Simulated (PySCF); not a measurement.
# C$_{4}$H$_{4}$CuN$_{3}$ (Cu(IH)(CN)): what the fields show

Input file:

```
{"job": {"kind": "uv", "xc": "CAM-B3LYP", "basis": "def2-SVPD", "ip": true, "nstates": 15}, "charge": 0, "multiplicity": 1}
Cu     0.013831    -0.008252    -2.103497
C      0.011494    -0.009830    -0.194845
N     -1.041112    -0.123368     0.645394
C     -0.672573    -0.079159     1.971422
C      0.678095     0.070687     1.976317
N      1.057135     0.108370     0.652856
H     -1.990283    -0.228697     0.310959
H     -1.381901    -0.156308     2.790136
H      1.382263     0.148898     2.799191
H      2.008481     0.215339     0.325034
C      0.017538    -0.008284    -3.978314
N      0.032511    -0.012144    -5.143653
```

Run with:

```sh
OMP_NUM_THREADS=1 python probes_run.py task.json out
```

Geometry: PBE0-D3(BJ)/def2-SVP.

These are results of CAM-B3LYP/def2-SVPD, SCF density, gas phase (PySCF), not measurements.

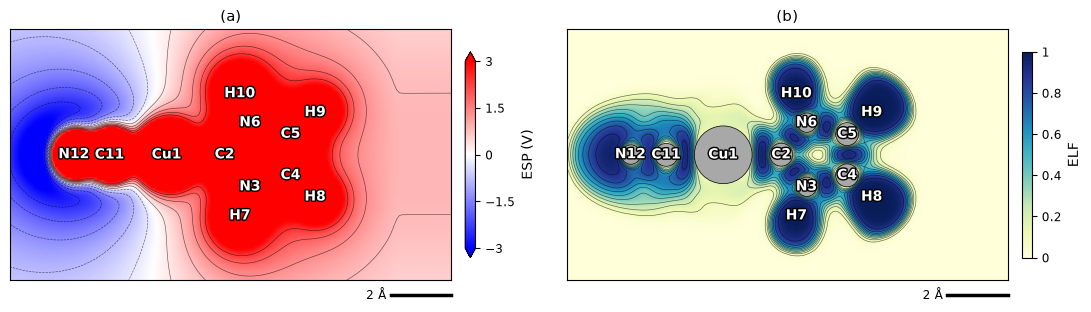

Figure 1. (a) electrostatic potential; (b) electron localisation function on the molecular plane. Grey discs cover the atomic cores in the ELF map.

Q: Interpret the plot.

A:
- The section cuts through Cu, C, N and H sites.
- C–N (1.17 Å): the ELF peaks at about 0.90 between the atoms (a multiple bond).
- C–C (1.36 Å): the ELF peaks at about 0.95 between the atoms: a covalent bond.
- C–Cu (1.87 Å): the ELF peaks at about 0.95 in the valence shell of C, 0.6 Å from its nucleus, and is about 0.30 at the midpoint.
- N–H (1.01 Å): the ELF climbs to about 1 towards the hydrogen, as it does in any bond to H; a covalent bond by its length.
- C–N (1.35 Å): the ELF peaks at about 0.90 between the atoms, as expected for localised, covalent bonding.
- The ELF also peaks beside N12, away from the bonds: lone-pair regions.
- In this plane, outside the dense part of the molecule, the potential is most negative (−3.7 V) near N12.

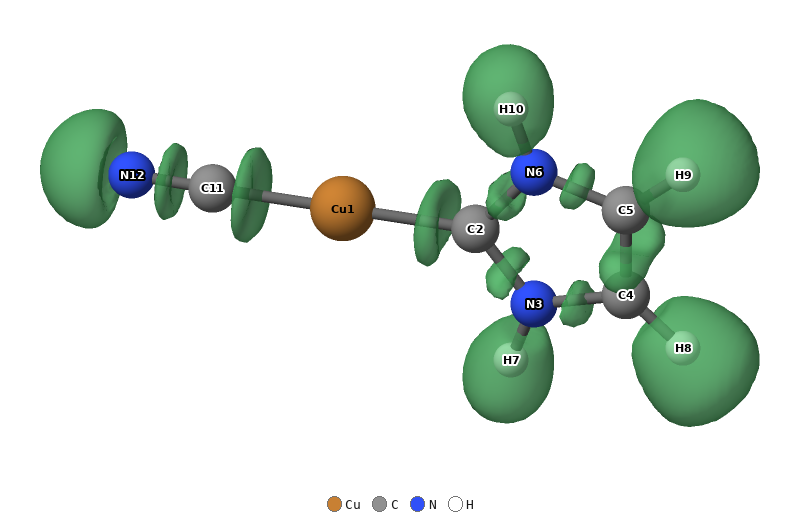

Figure 2. Isosurface of the electron localisation function at 0.85 (green), seen at a tilt. Only the valence region is drawn (cores and ρ < 0.01 e/Å³ removed).

Q: What do the ELF domains correspond to?

A: At this value the surface marks out one region between bonded C–C atoms (shared pairs), five regions between bonded C–N atoms (shared pairs), four regions around hydrogen nuclei, two lobes of the valence shell of C pointing towards Cu (polar bonds) and one lobe on N, pointing away from the bonds (lone pairs).

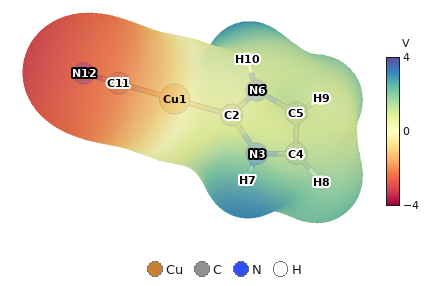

Figure 3. The electrostatic potential painted on the density surface at 0.002 e/bohr³, seen at a tilt; the colour scale runs from red (negative) to blue (positive).

Q: Which sites attract a positive test charge, and which a negative one?

A: A positive charge is drawn to the negative regions and a negative charge to the positive ones. The most negative region (about −3.0 V) lies over N12, the most positive (about +3.2 V) over H7 and H10. N12 is a likely acceptor of a hydrogen bond.

Q: What dipole moment does the calculation give?

A: Its dipole moment is 13.56 D.

Timing: the TDDFT CAM-B3LYP/def2-SVPD run behind this (12 atoms in its input) needed 10 min on one thread of Intel Xeon at 2.5 GHz, with a peak memory of 1.2 GiB. The host was shared, so the time is rough.
